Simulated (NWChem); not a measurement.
Excited-state calculation of ZnHBr

ZnHBr, SMILES [ZnH][Br], computed with TDA (SVWN5)/def2-SVP, RKS (NWChem 7.3.0).

The geometry comes from this level: PBE0-D4/def2-TZVP.

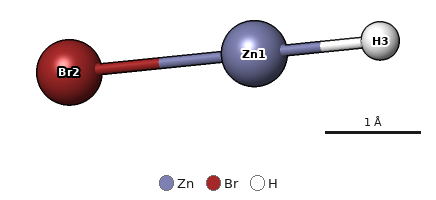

*The input geometry (ball-and-stick view, seen at a tilt; atoms are numbered from 1 in the order of the input). Sticks mark near contacts.*

Bond lengths as drawn: Br–Zn 2.24 Å and H–Zn 1.52 Å.

The input:
```
start input
memory stack 880 mb heap 220 mb global 1100 mb
geometry units angstroms noautosym nocenter noautoz
 load input.xyz
end
basis spherical bse
 * library def2-SVP
end
dft
 xc slater vwn_5
 grid fine
 convergence energy 1e-08
 maxiter 100
 mulliken
 print low
end
tddft
 cis
 nroots 4
 notriplet
end
task tddft energy
```

File input.xyz:
```
3

Zn    -0.193800    -0.111300    -0.118200
Br     1.589400     0.729900     0.948500
H     -1.406500    -0.683300    -0.843500
```

Run on 1 thread of Intel Xeon (Sapphire Rapids), 16 GiB of memory available, shared host.

Run as:
```bash
nwchem input.nw > input.out
```

Output:
```
Northwest Computational Chemistry Package (NWChem) 7.3.0
             --------------------------------------------------------

           Job information
           ---------------

    nwchem branch   = 7.3.0
    use scalapack   = T
    input           = input.nw
    prefix          = input.
    data base       = ./input.db
    status          = startup
    nproc           =        1

           Memory information
           ------------------

    heap     =     28835834 doubles =      220.0 Mbytes
    stack    =    115343359 doubles =      880.0 Mbytes
    global   =    144179200 doubles =     1100.0 Mbytes (distinct from heap & stack)
    total    =    288358393 doubles =     2200.0 Mbytes
    verify   = yes
    hardfail = no

           Directory information
           ---------------------

  0 permanent = .
  0 scratch   = .

                                NWChem Input Module
                                -------------------

 Scaling coordinates for geometry "geometry" by  1.889725989
 (inverse scale =  0.529177249)

                             Geometry "geometry" -> ""
                             -------------------------

 Output coordinates in angstroms (scale by  1.889725989 to convert to a.u.)

  No.       Tag          Charge          X              Y              Z
 ---- ---------------- ---------- -------------- -------------- --------------
    1 Zn                  30.0000    -0.19380000    -0.11130000    -0.11820000
    2 Br                  35.0000     1.58940000     0.72990000     0.94850000
    3 H                    1.0000    -1.40650000    -0.68330000    -0.84350000

      Atomic Mass
      -----------

      Zn                63.929100
      Br                79.916500
      H                  1.007825

 Effective nuclear repulsion energy (a.u.)     263.1942598757

            Nuclear Dipole moment (a.u.)
            ----------------------------
        X                 Y               Z
 ---------------- ---------------- ----------------
    91.4788005182    40.6748401234    54.4392262790

            XYZ format geometry
            -------------------
     3
 geometry
 Zn                   -0.19380000    -0.11130000    -0.11820000
 Br                    1.58940000     0.72990000     0.94850000
 H                    -1.40650000    -0.68330000    -0.84350000

 ==============================================================================
                                internuclear distances
 ------------------------------------------------------------------------------
       center one      |      center two      | atomic units |  angstroms
 ------------------------------------------------------------------------------
    2 Br               |   1 Zn               |     4.23622  |     2.24171
    3 H                |   1 Zn               |     2.88075  |     1.52443
 ------------------------------------------------------------------------------
                         number of included internuclear distances:          2
 ==============================================================================

 ==============================================================================
                                 internuclear angles
 ------------------------------------------------------------------------------
        center 1       |       center 2       |       center 3       |  degrees
 ------------------------------------------------------------------------------
    2 Br               |   1 Zn               |   3 H                |   180.00
 ------------------------------------------------------------------------------
                            number of included internuclear angles:          1
 ==============================================================================

 Summary of "ao basis" -> "" (spherical)
 ------------------------------------------------------------------------------
       Tag                 Description            Shells   Functions and Types
 ---------------- ------------------------------  ------  ---------------------
 *                          def2-SVP                  on all atoms

                                 NWChem DFT Module
                                 -----------------

                      Basis "ao basis" -> "ao basis" (spherical)
                      -----
  [basis functions not shown]

 Summary of "ao basis" -> "ao basis" (spherical)
 ------------------------------------------------------------------------------
       Tag                 Description            Shells   Functions and Types
 ---------------- ------------------------------  ------  ---------------------
 Zn                         def2-SVP                11       31   5s3p2d1f
 Br                         def2-SVP                12       32   5s4p3d
 H                          def2-SVP                 3        5   2s1p

  Caching 1-el integrals
   Time after variat. SCF:      0.5

     ---------------------------------------------
      Total Density - Mulliken Population Analysis
     ---------------------------------------------

    Atom       Charge   Shell Charges
 -----------   ------   -------------------------------------------------------
    1 Zn  30    29.22   2.00  2.00  2.00  0.78  0.20  6.00  5.99  0.29  8.03  1.93  0.00
    2 Br  35    35.62   2.00  2.00  2.00  1.37  0.58  6.00  5.99  2.44  3.23  8.23  1.73  0.05
    3 H    1     1.16   0.63  0.52  0.01
   Time prior to 1st pass:      0.5

           Memory utilization after 1st SCF pass:
           Heap Space remaining (MW):        0.00                 112
          Stack Space remaining (MW):      115.34           115342884

   convergence    iter        energy       DeltaE   RMS-Dens  Diis-err    time
 ---------------- ----- ----------------- --------- --------- ---------  ------
 d= 0,ls=0.0,diis     1  -4347.1237685342 -4.61D+03  2.20D-02  5.07D-01     1.2
 d= 0,ls=0.0,diis     2  -4347.0908054473  3.30D-02  1.43D-02  6.28D-01     1.9
 d= 0,ls=0.0,diis     3  -4347.1629615979 -7.22D-02  4.47D-03  4.62D-02     3.1
 d= 0,ls=0.0,diis     4  -4347.1700097749 -7.05D-03  8.51D-04  9.76D-03     4.0
 d= 0,ls=0.0,diis     5  -4347.1707778657 -7.68D-04  3.14D-04  7.16D-04     4.6
  Resetting Diis
 d= 0,ls=0.0,diis     6  -4347.1708295125 -5.16D-05  8.42D-05  2.46D-05     5.3
 d= 0,ls=0.0,diis     7  -4347.1708337856 -4.27D-06  1.06D-05  2.32D-07     6.0
 d= 0,ls=0.0,diis     8  -4347.1708337755  1.01D-08  8.21D-06  2.02D-07     6.6
 d= 0,ls=0.0,diis     9  -4347.1708338013 -2.58D-08  2.04D-06  3.37D-08     7.3
 d= 0,ls=0.0,diis    10  -4347.1708338048 -3.51D-09  2.67D-07  5.18D-10     8.0

         Total DFT energy =    -4347.170833804832
      One electron energy =    -6588.886872334197
           Coulomb energy =     2134.839775449879
    Exchange-Corr. energy =     -156.317996796168
 Nuclear repulsion energy =      263.194259875654

 Numeric. integr. density =       65.999999364895

     Total iterative time =      7.5s

     ---------------------------------------------
      Total Density - Mulliken Population Analysis
     ---------------------------------------------

    Atom       Charge   Shell Charges
 -----------   ------   -------------------------------------------------------
    1 Zn  30    29.64   2.00  2.00  2.00  1.09  0.02  6.00  6.00  0.61  7.94  1.98  0.00
    2 Br  35    35.28   2.00  2.00  1.99  1.48  0.48  6.00  5.97  2.37  2.98  8.17  1.76  0.09
    3 H    1     1.08   0.64  0.43  0.01

     -------------------------------------------
      Total Density - Lowdin Population Analysis
     -------------------------------------------

    Atom       Charge   Shell Charges
 -----------   ------   -------------------------------------------------------
    1 Zn  30    29.61   2.00  2.00  1.96  0.76  0.28  5.99  5.91  0.78  7.72  2.21  0.00
    2 Br  35    35.25   2.00  2.00  1.96  1.17  0.76  5.99  5.81  2.46  3.08  7.82  2.05  0.16
    3 H    1     1.14   0.58  0.53  0.02
                                NWChem TDDFT Module
                                -------------------

            General Information
            -------------------
           No. of orbitals :     136
            Alpha orbitals :      68
             Beta orbitals :      68
        Alpha frozen cores :       0
         Beta frozen cores :       0
     Alpha frozen virtuals :       0
      Beta frozen virtuals :       0
         Spin multiplicity :       1
    Number of AO functions :      68
        Use of symmetry is : off
      Symmetry adaption is : off
         Schwarz screening :  0.10D-08

              XC Information
              --------------
                 Slater Exchange Functional   1.00 local
               VWN V Correlation Functional   1.00 local

             TDDFT Information
             -----------------
          Calculation type : Tamm-Dancoff TDDFT
         Wavefunction type : Restricted singlets
          No. of electrons :      66
           Alpha electrons :      33
            Beta electrons :      33
              No. of roots :       4
          Max subspacesize :    4800
            Max iterations :     100
               Target root :       1
           Target symmetry : none
      Symmetry restriction : off
                 Algorithm : Optimal
        Davidson threshold :  0.10D-03

            Memory Information
            ------------------
          Available GA space size is         144174576 doubles
          Available MA space size is         110620068 doubles
          Length of a trial vector is         1155
          Algorithm : Incore multiple tensor contraction
          Estimated peak GA usage is          16798460 doubles
          Estimated peak MA usage is              8400 doubles

    4 smallest eigenvalue differences (eV)
--------------------------------------------------------
  No. Spin  Occ  Vir  Irrep   E(Occ)    E(Vir)   E(Diff)
--------------------------------------------------------
    1    1   33   34 a        -0.254    -0.048     5.603
    2    1   32   34 a        -0.254    -0.048     5.603
    3    1   31   34 a        -0.287    -0.048     6.515
    4    1   33   35 a        -0.254    -0.013     6.561
--------------------------------------------------------

  Entering Davidson iterations

  Iter   NTrls   NConv    DeltaV     DeltaE      Time
  ----  ------  ------  ---------  ---------  ---------
    1      4       0     0.13E+00   0.10+100        2.4
    2      8       0     0.67E-01   0.71E-01        2.4
    3     12       0     0.12E-01   0.22E-01        2.4
    4     16       0     0.57E-02   0.12E-03        2.4
    5     20       2     0.11E-02   0.13E-04        2.4
    6     22       3     0.91E-03   0.14E-06        2.2
    7     23       3     0.11E-03   0.63E-06        2.2
    8     24       4     0.51E-04   0.90E-08        2.2
  ----  ------  ------  ---------  ---------  ---------
  Convergence criterion met

  Ground state a       -4347.170833804832 a.u.

  ----------------------------------------------------------------------------
  Root   1 singlet a              0.213005879 a.u.                5.7962 eV
  ----------------------------------------------------------------------------
     Transition Moments    X  0.06642   Y -0.31423   Z  0.13675
     Transition Moments   XX  0.29014  XY -0.62036  XZ  0.38515
     Transition Moments   YY -0.62384  YZ -0.27340  ZZ  0.35610
     Dipole Oscillator Strength                    0.0173035413
     Electric Quadrupole                           0.0000000467
     Magnetic Dipole                               0.0000001013
     Total Oscillator Strength                     0.0173036894

          sigma_e =   2.1150 Angstrom
          sigma_h =   1.2923 Angstrom
         |d_h->e| =   1.9524 Angstrom
            d_exc =   3.1594 Angstrom
            d_CD1 =   2.7752 Angstrom
            d_CD2 =   0.2488 Angstrom
            d_CD3 =   5.1118 Angstrom
     Pearson C.C. =  -0.0048

     Occ.   32  a   ---  Virt.   34  a        0.88368
     Occ.   33  a   ---  Virt.   34  a       -0.46371
  ----------------------------------------------------------------------------
  Root   2 singlet a              0.213005880 a.u.                5.7962 eV
  ----------------------------------------------------------------------------
     Transition Moments    X  0.20080   Y -0.07719   Z -0.27491
     Transition Moments   XX  0.87706  XY  0.03071  XZ -0.33899
     Transition Moments   YY -0.15325  YZ -0.37340  ZZ -0.71590
     Dipole Oscillator Strength                    0.0173035426
     Electric Quadrupole                           0.0000000467
     Magnetic Dipole                               0.0000001014
     Total Oscillator Strength                     0.0173036906

          sigma_e =   2.1150 Angstrom
          sigma_h =   1.2923 Angstrom
         |d_h->e| =   1.9524 Angstrom
            d_exc =   3.1594 Angstrom
            d_CD1 =   2.7752 Angstrom
            d_CD2 =   0.2488 Angstrom
            d_CD3 =   5.1118 Angstrom
     Pearson C.C. =  -0.0048

     Occ.   32  a   ---  Virt.   34  a       -0.46371
     Occ.   33  a   ---  Virt.   34  a       -0.88368
  ----------------------------------------------------------------------------
  Root   3 singlet a              0.241097426 a.u.                6.5606 eV
  ----------------------------------------------------------------------------
     Transition Moments    X  0.00004   Y  0.00010   Z -0.00001
     Transition Moments   XX  0.00025  XY  0.00021  XZ  0.00004
     Transition Moments   YY  0.00023  YZ  0.00009  ZZ  0.00008
     Dipole Oscillator Strength                    0.0000000017
     Electric Quadrupole                           0.0000000000
     Magnetic Dipole                               0.0000000000
     Total Oscillator Strength                     0.0000000017

          sigma_e =   1.6170 Angstrom
          sigma_h =   1.2846 Angstrom
         |d_h->e| =   1.9771 Angstrom
            d_exc =   2.8590 Angstrom
            d_CD1 =   2.3095 Angstrom
            d_CD2 =   0.5262 Angstrom
            d_CD3 =   4.8361 Angstrom
     Pearson C.C. =   0.0000

     Occ.   32  a   ---  Virt.   35  a       -0.24169
     Occ.   32  a   ---  Virt.   36  a       -0.66452
     Occ.   33  a   ---  Virt.   35  a       -0.66452
     Occ.   33  a   ---  Virt.   36  a        0.24166
  ----------------------------------------------------------------------------
  Root   4 singlet a              0.244689963 a.u.                6.6584 eV
  ----------------------------------------------------------------------------
     Transition Moments    X -0.00000   Y  0.00003   Z -0.00004
     Transition Moments   XX  0.00213  XY -0.13075  XZ  0.09950
     Transition Moments   YY  0.20789  YZ  0.05495  ZZ -0.21011
     Dipole Oscillator Strength                    0.0000000004
     Electric Quadrupole                           0.0000000057
     Magnetic Dipole                               0.0000000000
     Total Oscillator Strength                     0.0000000062

          sigma_e =   1.6153 Angstrom
          sigma_h =   1.2851 Angstrom
         |d_h->e| =   1.9847 Angstrom
            d_exc =   2.8642 Angstrom
            d_CD1 =   2.3148 Angstrom
            d_CD2 =   0.5345 Angstrom
            d_CD3 =   4.8489 Angstrom
     Pearson C.C. =  -0.0010

     Occ.   32  a   ---  Virt.   36  a       -0.70699
     Occ.   33  a   ---  Virt.   35  a        0.70698

              Target root =      1
          Target symmetry = none
      Ground state energy =  -4347.170833804832
        Excitation energy =      0.213005879238

  stored tddft:energy   -4346.9578279255938

 Task  times  cpu:       26.8s     wall:       26.8s
 Total times  cpu:       26.8s     wall:       26.8s
```

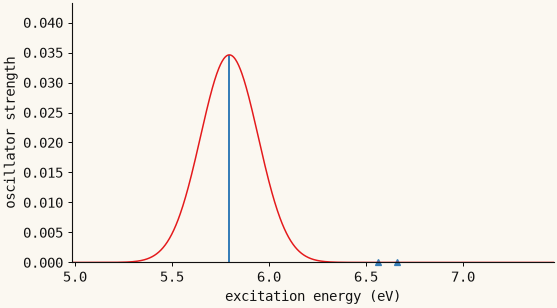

*Computed excitations as sticks (degenerate states added up, dark ones marked on the axis), with a Gaussian envelope of 0.35 eV full width at half maximum, scaled to the tallest.*

Of the 4 states the lowest lies at 5.80 eV (f = 0.017); the strongest line is at 5.80 eV, or 214 nm (f = 0.035, summed over 2 states that lie within 0.004 eV).

Key numbers:

- outcome: converged
- total energy: −4347.170834 hartree
- lowest excitation: 5.80 eV
- wall time: 28 s
- peak memory: 0.11 GiB
